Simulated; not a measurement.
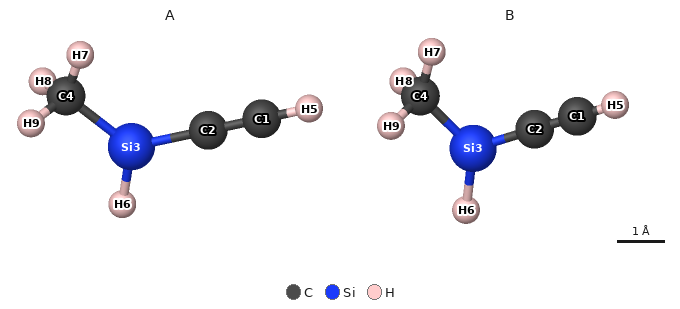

Two geometries of C$_{3}$H$_{5}$Si (charge +1), drawn at one scale. One is the start of a relaxation, the other its converged end. Style: ball-and-stick. Shown at a tilt.

These are results of RKS PBE-D4/def2-SVP, not measurements. (force threshold 0.03 eV/Å; at most 250 steps)

Which of the two is the end point?

Answer. Structure A is the relaxed one. Over 7 geometry steps the energy falls by 721.1 kJ/mol. The largest force component goes from 24 to 0.016 eV/Å. The atom that moves furthest after the best rigid fit is H5 (0.74 Å). Largest moves by element: H 0.74 Å, C 0.53 Å, Si 0.06 Å. Among the contacts that change: C1–Si3 2.493 → 3.005 Å, C2–Si3 1.475 → 1.770 Å, C1–C2 1.018 → 1.235 Å, C1–H5 0.902 → 1.090 Å. Bond angles that change, for instance: C2–Si3–C4 108.9° → 122.5°, H8–C4–H9 119.4° → 105.9°, Si3–C4–H7 124.4° → 112.6°.

Run time: the run behind this (9 atoms in its input) needed 7.5 s on 2 threads of Intel Xeon at 2.3 GHz. The command was `dft run in.yaml --threads 2 --pin off --events-out ev --progress --plain --max-ram 4352MiB`. The host was shared, and the program was a development build.
